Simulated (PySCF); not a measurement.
## BSi3H9O: geometry relaxation

BSi3H9O, computed with PBE0-D3(BJ)/def2-SVP geometry optimisation, gas phase (PySCF 2.14.0).

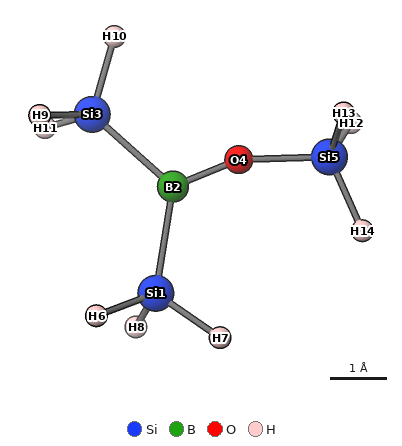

*The structure as given in the input (ball-and-stick view, seen on its broad side; atoms are numbered from 1 in the order of the input).*

## Key numbers

| quantity | value |
| --- | --- |
| outcome | converged |
| total energy | −973.163322 hartree |
| dipole moment | 2.16 D |
| point group | C1 |
| hardware | 1 CPU thread, shared host |
| wall time | 2.4 min |
| peak memory | 0.68 GiB |

## Input file
```
{"job": {"xc": "PBE0", "basis": "def2-SVP", "d3": "d3bj", "grid": 2, "kind": "geom", "shake": 0.01}, "charge": 0, "multiplicity": 1}
Si     0.003834     2.009010    -0.210029
B      0.332703     0.095691     0.096901
Si     2.078497    -0.606975     0.699326
O     -0.591116    -0.785207    -0.109313
Si    -2.067055    -1.412472    -0.496588
H      0.494802     2.900264     0.858791
H     -1.429572     2.390734    -0.345977
H      0.628875     2.527343    -1.456884
H      2.481944    -0.086731     2.053268
H      2.178351    -2.071183     0.836657
H      3.198016    -0.232185    -0.176566
H     -1.764406    -2.293031    -1.601779
H     -2.503310    -2.080283     0.727920
H     -3.048039    -0.369584    -0.861319
```

The first line tells a small driver script what to run in PySCF; the rest is the geometry in Å.

Launched with:
```bash
OMP_NUM_THREADS=1 python <driver script> task.json out
```

## What the program printed
```
step   0  E = -973.15004267  max force = 0.028202
step   1  E = -973.16115366  max force = 0.006788
step   2  E = -973.16157885  max force = 0.003816
step   3  E = -973.16204141  max force = 0.006692
step   4  E = -973.16236303  max force = 0.007646
step   5  E = -973.16261017  max force = 0.004684
step   6  E = -973.16279708  max force = 0.001063
step   7  E = -973.16283818  max force = 0.000936
step   8  E = -973.16287213  max force = 0.000756
step   9  E = -973.16288970  max force = 0.000519
step  10  E = -973.16292078  max force = 0.000727
step  11  E = -973.16298557  max force = 0.001916
step  12  E = -973.16306680  max force = 0.003026
step  13  E = -973.16317681  max force = 0.002922
step  14  E = -973.16331163  max force = 0.000709
step  15  E = -973.16332210  max force = 0.000322
optimisation converged
```

## Trajectory as extended XYZ (Å, eV, eV/Å), 16 frames, from step=0 to step=15
```
14
Properties=species:S:1:pos:R:3:forces:R:3 step=0 energy=-26480.76147
Si    0.0038    2.0090   -0.2100   -0.4171   1.3601  -0.2884
B     0.3327    0.0957    0.0969    1.2359   0.8662   0.2624
Si    2.0785   -0.6070    0.6993    1.0122  -0.0774   0.8766
O    -0.5911   -0.7852   -0.1093   -1.3134  -1.4502  -0.2310
Si   -2.0671   -1.4125   -0.4966   -0.2275   0.3845   0.2608
H     0.4948    2.9003    0.8588    0.3040   0.1213   0.4045
H    -1.4296    2.3907   -0.3460   -0.3180  -0.1522  -0.0308
H     0.6289    2.5273   -1.4569    0.2358  -0.0926  -0.2428
H     2.4819   -0.0867    2.0533   -0.1331   0.1244  -0.0249
H     2.1784   -2.0712    0.8367   -0.2039  -0.5255  -0.0513
H     3.1980   -0.2322   -0.1766    0.3689   0.2710  -0.4523
H    -1.7644   -2.2930   -1.6018   -0.1008  -0.6239  -0.6428
H    -2.5033   -2.0803    0.7279   -0.2766  -0.3975   0.3088
H    -3.0480   -0.3696   -0.8613   -0.1663   0.1918  -0.1489
14
Properties=species:S:1:pos:R:3:forces:R:3 step=1 energy=-26481.06381
Si   -0.0651    2.0859   -0.2011    0.0495  -0.0064  -0.0046
B     0.3169    0.1015    0.1211   -0.0091   0.0757   0.0100
Si    2.1544   -0.5469    0.7491   -0.0166   0.0084  -0.0660
O    -0.6246   -0.8335   -0.0796   -0.1958  -0.3490  -0.0287
Si   -2.1323   -1.4439   -0.4814    0.1334   0.0896   0.0305
H     0.4995    2.9163    0.9147   -0.0405   0.0023  -0.0528
H    -1.5305    2.3829   -0.3374    0.0420   0.0397  -0.0058
H     0.6260    2.5085   -1.4685   -0.0492   0.0157   0.0508
H     2.4824    0.0382    2.0905    0.0090  -0.0180   0.0106
H     2.1932   -2.0442    0.8471    0.0557   0.0506   0.0167
H     3.2303   -0.0937   -0.1970   -0.0239  -0.0271   0.0346
H    -1.9525   -2.3952   -1.6097    0.0507   0.0334  -0.0497
H    -2.6473   -2.1890    0.6999    0.0038   0.0828   0.0297
H    -3.0636   -0.3473   -0.8754   -0.0092   0.0025   0.0246
14
Properties=species:S:1:pos:R:3:forces:R:3 step=2 energy=-26481.07538
Si   -0.0693    2.0603   -0.1994   -0.0018  -0.0257  -0.0004
B     0.3123    0.0729    0.1253   -0.0346   0.0808  -0.0128
Si    2.1637   -0.5415    0.7499   -0.0363  -0.0072  -0.0192
O    -0.6270   -0.8667   -0.0754    0.0883  -0.1962   0.0476
Si   -2.1416   -1.4365   -0.4859   -0.0088   0.0670  -0.0233
H     0.4899    2.8980    0.9095   -0.0047   0.0072  -0.0003
H    -1.5302    2.3684   -0.3380   -0.0011   0.0233  -0.0041
H     0.6156    2.4886   -1.4639   -0.0040   0.0078  -0.0044
H     2.4862    0.0531    2.0887   -0.0059  -0.0023   0.0046
H     2.2483   -2.0335    0.8583    0.0340   0.0003   0.0102
H     3.2281   -0.0716   -0.1970   -0.0052   0.0027  -0.0039
H    -1.9682   -2.3776   -1.6252    0.0079   0.0193  -0.0090
H    -2.6766   -2.1606    0.6983   -0.0116   0.0257   0.0099
H    -3.0444   -0.3137   -0.8728   -0.0163  -0.0027   0.0050
14
Properties=species:S:1:pos:R:3:forces:R:3 step=3 energy=-26481.08797
Si   -0.0872    2.0027   -0.1979   -0.0311   0.0044   0.0010
B     0.3141    0.0168    0.1371   -0.0707   0.1079  -0.0475
Si    2.1870   -0.5344    0.7534   -0.0165  -0.0220   0.0343
O    -0.6150   -0.9358   -0.0600    0.3441  -0.0883   0.1226
Si   -2.1523   -1.4085   -0.4921   -0.2078   0.0676  -0.0795
H     0.4631    2.8567    0.9008    0.0245   0.0003   0.0354
H    -1.5458    2.3184   -0.3390   -0.0186  -0.0113   0.0037
H     0.5876    2.4379   -1.4633    0.0290  -0.0108  -0.0347
H     2.4914    0.0831    2.0865   -0.0165   0.0121  -0.0024
H     2.3625   -2.0156    0.8793   -0.0073  -0.0271  -0.0052
H     3.2229   -0.0226   -0.2004    0.0066   0.0272  -0.0303
H    -2.0099   -2.3331   -1.6496   -0.0296  -0.0130   0.0293
H    -2.7437   -2.0951    0.6866   -0.0095  -0.0419  -0.0143
H    -2.9877   -0.2306   -0.8691    0.0035  -0.0051  -0.0122
14
Properties=species:S:1:pos:R:3:forces:R:3 step=4 energy=-26481.09672
Si   -0.1056    1.9408   -0.1955   -0.0390   0.0324  -0.0024
B     0.3166   -0.0420    0.1481   -0.0893   0.1192  -0.0615
Si    2.2083   -0.5233    0.7566    0.0145  -0.0279   0.0565
O    -0.5966   -1.0134   -0.0410    0.3932  -0.0356   0.1322
Si   -2.1597   -1.3751   -0.4978   -0.2703   0.0711  -0.0871
H     0.4427    2.8051    0.8963    0.0343  -0.0129   0.0395
H    -1.5636    2.2585   -0.3344   -0.0202  -0.0188   0.0096
H     0.5615    2.3764   -1.4648    0.0360  -0.0222  -0.0347
H     2.4874    0.1190    2.0839   -0.0161   0.0139  -0.0073
H     2.4716   -1.9899    0.8948   -0.0298  -0.0370  -0.0139
H     3.2098    0.0369   -0.2070    0.0073   0.0300  -0.0284
H    -2.0613   -2.2885   -1.6681   -0.0412  -0.0320   0.0405
H    -2.8130   -2.0252    0.6687   -0.0045  -0.0719  -0.0252
H    -2.9112   -0.1396   -0.8676    0.0253  -0.0083  -0.0177
14
Properties=species:S:1:pos:R:3:forces:R:3 step=5 energy=-26481.10345
Si   -0.1162    1.9104   -0.1927   -0.0260   0.0261  -0.0069
B     0.3159   -0.0707    0.1524   -0.0841   0.0934  -0.0467
Si    2.2163   -0.5140    0.7570    0.0293  -0.0164   0.0410
O    -0.5813   -1.0602   -0.0270    0.2408  -0.0188   0.0796
Si   -2.1609   -1.3571   -0.5007   -0.1678   0.0409  -0.0453
H     0.4452    2.7702    0.8972    0.0251  -0.0177   0.0220
H    -1.5740    2.2336   -0.3214   -0.0086  -0.0063   0.0097
H     0.5478    2.3385   -1.4674    0.0196  -0.0189  -0.0173
H     2.4776    0.1396    2.0824   -0.0053   0.0061  -0.0052
H     2.5197   -1.9734    0.8947   -0.0313  -0.0224  -0.0149
H     3.1965    0.0766   -0.2120    0.0069   0.0154  -0.0096
H    -2.0929   -2.2765   -1.6678   -0.0265  -0.0274   0.0264
H    -2.8527   -1.9859    0.6556    0.0014  -0.0516  -0.0195
H    -2.8541   -0.0914   -0.8781    0.0265  -0.0023  -0.0133
14
Properties=species:S:1:pos:R:3:forces:R:3 step=6 energy=-26481.10853
Si   -0.1225    1.9083   -0.1883   -0.0007  -0.0115  -0.0092
B     0.3104   -0.0721    0.1531   -0.0547   0.0386  -0.0121
Si    2.2146   -0.5050    0.7542    0.0227   0.0083   0.0040
O    -0.5693   -1.0802   -0.0132   -0.0077  -0.0210  -0.0102
Si   -2.1581   -1.3557   -0.5024    0.0209  -0.0056   0.0179
H     0.4713    2.7504    0.8997    0.0040  -0.0107  -0.0045
H    -1.5787    2.2468   -0.2940    0.0039   0.0097   0.0048
H     0.5368    2.3216   -1.4721   -0.0078  -0.0038   0.0056
H     2.4699    0.1443    2.0827    0.0095  -0.0065   0.0011
H     2.5165   -1.9669    0.8778   -0.0160   0.0027  -0.0085
H     3.1880    0.1005   -0.2149    0.0061  -0.0064   0.0149
H    -2.1033   -2.3037   -1.6466    0.0040  -0.0062  -0.0009
H    -2.8752   -1.9667    0.6487    0.0061   0.0004  -0.0002
H    -2.8135   -0.0819   -0.9123    0.0099   0.0122  -0.0026
14
Properties=species:S:1:pos:R:3:forces:R:3 step=7 energy=-26481.10965
Si   -0.1294    1.9115   -0.1872    0.0082  -0.0163  -0.0053
B     0.3078   -0.0665    0.1536   -0.0253   0.0154   0.0043
Si    2.2134   -0.5037    0.7527    0.0076   0.0201  -0.0042
O    -0.5649   -1.0816   -0.0071   -0.0476  -0.0262  -0.0279
Si   -2.1530   -1.3562   -0.5030    0.0481  -0.0100   0.0225
H     0.4820    2.7476    0.8957    0.0000  -0.0011  -0.0068
H    -1.5850    2.2572   -0.2767    0.0060   0.0088   0.0039
H     0.5201    2.3196   -1.4775   -0.0108   0.0028   0.0037
H     2.4726    0.1337    2.0861    0.0084  -0.0083   0.0026
H     2.5020   -1.9692    0.8640   -0.0081   0.0029  -0.0050
H     3.1919    0.1021   -0.2109    0.0055  -0.0072   0.0135
H    -2.0971   -2.3214   -1.6327    0.0070   0.0022  -0.0053
H    -2.8801   -1.9518    0.6499    0.0006   0.0128   0.0039
H    -2.7934   -0.0816   -0.9345    0.0005   0.0042   0.0003
14
Properties=species:S:1:pos:R:3:forces:R:3 step=8 energy=-26481.11057
Si   -0.1377    1.9146   -0.1847    0.0079  -0.0102  -0.0036
B     0.3037   -0.0609    0.1551    0.0120  -0.0068   0.0203
Si    2.2119   -0.5014    0.7505   -0.0075   0.0131  -0.0040
O    -0.5610   -1.0841    0.0010   -0.0389  -0.0114  -0.0321
Si   -2.1460   -1.3575   -0.5046    0.0361  -0.0095   0.0160
H     0.4997    2.7462    0.8864   -0.0001   0.0050  -0.0064
H    -1.5919    2.2713   -0.2472    0.0012   0.0034   0.0037
H     0.4909    2.3172   -1.4867   -0.0083   0.0045  -0.0007
H     2.4769    0.1145    2.0928    0.0009  -0.0058   0.0024
H     2.4840   -1.9713    0.8421    0.0028   0.0000  -0.0012
H     3.1992    0.1060   -0.2025    0.0009  -0.0014   0.0054
H    -2.0865   -2.3472   -1.6129    0.0048   0.0059  -0.0047
H    -2.8898   -1.9232    0.6526   -0.0047   0.0152   0.0043
H    -2.7665   -0.0846   -0.9696   -0.0071  -0.0021   0.0006
14
Properties=species:S:1:pos:R:3:forces:R:3 step=9 energy=-26481.11105
Si   -0.1430    1.9141   -0.1828    0.0059   0.0000  -0.0032
B     0.3029   -0.0599    0.1568    0.0238  -0.0143   0.0246
Si    2.2123   -0.5013    0.7499   -0.0107   0.0029   0.0006
O    -0.5586   -1.0863    0.0053   -0.0126   0.0028  -0.0267
Si   -2.1414   -1.3564   -0.5061    0.0069  -0.0055   0.0066
H     0.5121    2.7472    0.8762    0.0024   0.0058  -0.0040
H    -1.5967    2.2755   -0.2239   -0.0016  -0.0027   0.0048
H     0.4656    2.3140   -1.4950   -0.0047   0.0022  -0.0043
H     2.4781    0.0982    2.0994   -0.0041  -0.0024   0.0023
H     2.4793   -1.9730    0.8265    0.0061  -0.0007  -0.0006
H     3.2042    0.1118   -0.1940   -0.0014   0.0038  -0.0008
H    -2.0806   -2.3618   -1.6002    0.0008   0.0034  -0.0006
H    -2.8983   -1.8969    0.6545   -0.0050   0.0082   0.0021
H    -2.7487   -0.0855   -0.9942   -0.0057  -0.0036  -0.0009
14
Properties=species:S:1:pos:R:3:forces:R:3 step=10 energy=-26481.11190
Si   -0.1497    1.9114   -0.1788    0.0019   0.0156  -0.0044
B     0.3031   -0.0606    0.1602    0.0290  -0.0220   0.0274
Si    2.2139   -0.5019    0.7499   -0.0107  -0.0159   0.0082
O    -0.5555   -1.0906    0.0112    0.0297   0.0269  -0.0175
Si   -2.1351   -1.3531   -0.5100   -0.0374   0.0041  -0.0066
H     0.5399    2.7503    0.8532    0.0059   0.0037  -0.0017
H    -1.6027    2.2782   -0.1752   -0.0060  -0.0112   0.0069
H     0.4154    2.3050   -1.5121   -0.0003  -0.0029  -0.0078
H     2.4752    0.0670    2.1134   -0.0105   0.0027   0.0014
H     2.4804   -1.9750    0.7967    0.0101  -0.0008  -0.0002
H     3.2111    0.1297   -0.1755   -0.0048   0.0109  -0.0077
H    -2.0745   -2.3884   -1.5757   -0.0051  -0.0029   0.0064
H    -2.9160   -1.8441    0.6567   -0.0025  -0.0054  -0.0013
H    -2.7184   -0.0882   -1.0419    0.0007  -0.0030  -0.0032
14
Properties=species:S:1:pos:R:3:forces:R:3 step=11 energy=-26481.11366
Si   -0.1625    1.9020   -0.1702    0.0001   0.0392  -0.0082
B     0.3060   -0.0662    0.1679    0.0287  -0.0338   0.0331
Si    2.2189   -0.5046    0.7518   -0.0078  -0.0423   0.0171
O    -0.5488   -1.1009    0.0218    0.0896   0.0610  -0.0072
Si   -2.1237   -1.3420   -0.5194   -0.0985   0.0204  -0.0270
H     0.6024    2.7559    0.7938    0.0106   0.0006   0.0016
H    -1.6100    2.2755   -0.0630   -0.0122  -0.0254   0.0103
H     0.2984    2.2781   -1.5479    0.0042  -0.0101  -0.0126
H     2.4621   -0.0026    2.1448   -0.0183   0.0102   0.0010
H     2.4977   -1.9763    0.7317    0.0147  -0.0001   0.0003
H     3.2216    0.1775   -0.1297   -0.0091   0.0203  -0.0160
H    -2.0728   -2.4410   -1.5195   -0.0157  -0.0118   0.0176
H    -2.9539   -1.7220    0.6549    0.0006  -0.0279  -0.0043
H    -2.6484   -0.0935   -1.1447    0.0132  -0.0004  -0.0057
14
Properties=species:S:1:pos:R:3:forces:R:3 step=12 energy=-26481.11587
Si   -0.1802    1.8810   -0.1596    0.0051   0.0652  -0.0151
B     0.3151   -0.0810    0.1785    0.0163  -0.0403   0.0367
Si    2.2290   -0.5115    0.7591    0.0001  -0.0657   0.0237
O    -0.5376   -1.1191    0.0323    0.1544   0.0858   0.0011
Si   -2.1086   -1.3169   -0.5352   -0.1556   0.0436  -0.0526
H     0.6935    2.7625    0.6782    0.0128  -0.0024   0.0051
H    -1.6047    2.2577    0.1176   -0.0192  -0.0423   0.0125
H     0.0991    2.2241   -1.5936    0.0060  -0.0169  -0.0161
H     2.4327   -0.1180    2.1930   -0.0231   0.0167   0.0011
H     2.5452   -1.9702    0.6313    0.0159  -0.0002   0.0018
H     3.2325    0.2604   -0.0430   -0.0124   0.0266  -0.0215
H    -2.0946   -2.5055   -1.4276   -0.0293  -0.0185   0.0297
H    -3.0024   -1.5194    0.6367    0.0016  -0.0536  -0.0024
H    -2.5320   -0.1044   -1.2954    0.0273   0.0020  -0.0041
14
Properties=species:S:1:pos:R:3:forces:R:3 step=13 energy=-26481.11886
Si   -0.1802    1.8692   -0.1638    0.0040   0.0599  -0.0065
B     0.3269   -0.0910    0.1753   -0.0095  -0.0222   0.0122
Si    2.2363   -0.5186    0.7669    0.0059  -0.0535   0.0229
O    -0.5312   -1.1232    0.0184    0.1502   0.0564   0.0124
Si   -2.1087   -1.3008   -0.5398   -0.1420   0.0524  -0.0524
H     0.7128    2.7685    0.6336    0.0114  -0.0040   0.0044
H    -1.5992    2.2271    0.1646   -0.0122  -0.0320   0.0124
H     0.0378    2.2028   -1.6107    0.0056  -0.0179  -0.0128
H     2.4100   -0.1570    2.2134   -0.0173   0.0148  -0.0001
H     2.5824   -1.9674    0.6086    0.0073  -0.0003   0.0010
H     3.2356    0.2925   -0.0011   -0.0085   0.0206  -0.0163
H    -2.1205   -2.5012   -1.4161   -0.0265  -0.0183   0.0292
H    -3.0028   -1.4709    0.6372    0.0047  -0.0531  -0.0010
H    -2.5121   -0.0902   -1.3141    0.0267  -0.0028  -0.0053
14
Properties=species:S:1:pos:R:3:forces:R:3 step=14 energy=-26481.12253
Si   -0.1746    1.8519   -0.1731   -0.0002   0.0076   0.0070
B     0.3469   -0.1084    0.1601   -0.0305   0.0028  -0.0128
Si    2.2459   -0.5288    0.7808    0.0065  -0.0094   0.0059
O    -0.5164   -1.1329   -0.0167    0.0364   0.0068  -0.0075
Si   -2.1120   -1.2727   -0.5494   -0.0222   0.0191  -0.0025
H     0.7528    2.7735    0.5564   -0.0005  -0.0053  -0.0018
H    -1.5783    2.1756    0.2470    0.0006   0.0031   0.0037
H    -0.0614    2.1658   -1.6369    0.0001  -0.0054   0.0011
H     2.3574   -0.2169    2.2453   -0.0005   0.0055  -0.0012
H     2.6478   -1.9572    0.5766   -0.0018   0.0008   0.0038
H     3.2344    0.3513    0.0758    0.0017  -0.0034  -0.0002
H    -2.1795   -2.4909   -1.3976   -0.0034  -0.0074   0.0060
H    -2.9921   -1.4079    0.6429    0.0054  -0.0124   0.0019
H    -2.4839   -0.0628   -1.3389    0.0084  -0.0023  -0.0035
14
Properties=species:S:1:pos:R:3:forces:R:3 step=15 energy=-26481.12282
Si   -0.1722    1.8564   -0.1741   -0.0015  -0.0034   0.0053
B     0.3471   -0.1051    0.1545   -0.0166   0.0021   0.0021
Si    2.2442   -0.5290    0.7806    0.0002   0.0005  -0.0021
O    -0.5154   -1.1296   -0.0238    0.0067  -0.0042  -0.0160
Si   -2.1135   -1.2751   -0.5492    0.0036   0.0042   0.0063
H     0.7531    2.7736    0.5633    0.0000  -0.0012  -0.0021
H    -1.5777    2.1795    0.2408    0.0033   0.0051   0.0014
H    -0.0507    2.1732   -1.6365   -0.0022  -0.0006   0.0010
H     2.3537   -0.2073    2.2431    0.0002   0.0036  -0.0006
H     2.6409   -1.9602    0.5861   -0.0011   0.0005   0.0041
H     3.2372    0.3432    0.0719    0.0028  -0.0047   0.0006
H    -2.1799   -2.4899   -1.4026    0.0008  -0.0015   0.0004
H    -2.9845   -1.4273    0.6478    0.0024   0.0006   0.0010
H    -2.4953   -0.0626   -1.3295    0.0014  -0.0009  -0.0016
```

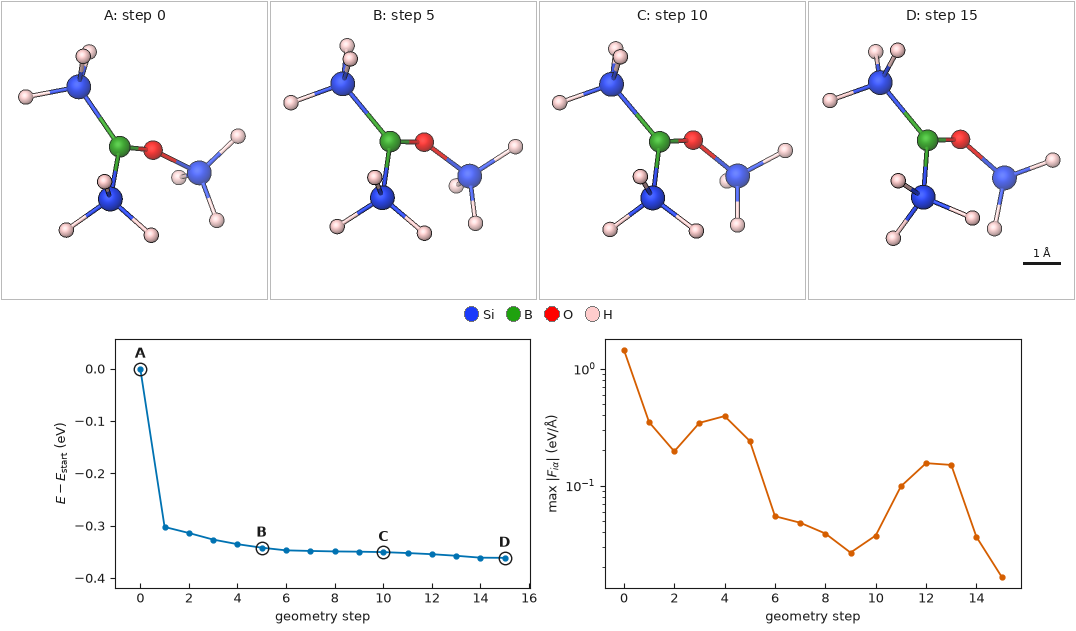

*Frames of the relaxation (ball-and-stick view, seen at a tilt) above the curves, on which the letters mark them (steps are counted from 0).*

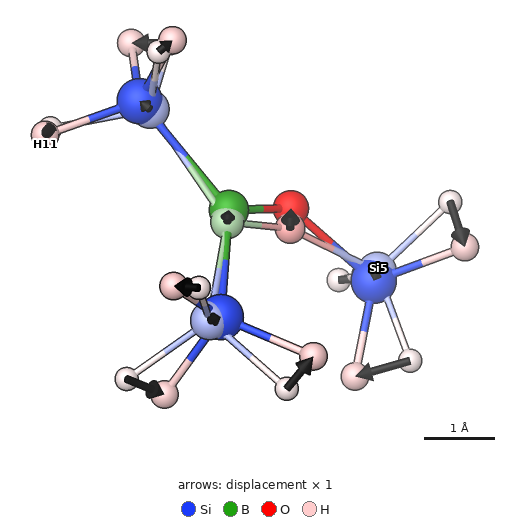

*Start (faint) and end (solid) with the displacements as black arrows, at true length (ball-and-stick view, seen at a tilt). The two geometries are laid on each other by the best rigid fit.*

After 15 geometry steps the energy has fallen by 0.361 eV. The largest force component goes from 1.5 to 0.017 eV/Å. The atom that moves furthest after the best rigid fit is H14 (0.83 Å). Largest moves by element: H 0.83 Å, O 0.37 Å, B 0.23 Å, Si 0.22 Å. Among the contacts that change: Si1–B2 1.965 → 2.056 Å, B2–Si3 1.976 → 2.042 Å, B2–O4 1.293 → 1.351 Å, Si5–H12 1.445 → 1.486 Å. Among the angles that change: B2–O4–Si5 159.3° → 135.3°, H6–Si1–H7 103.4° → 108.1°, H12–Si5–H13 115.1° → 110.6°. (Atoms are counted from 1 in the order of the input.)

Hardware: one thread of Arm Neoverse V1. The machine was shared with other jobs.
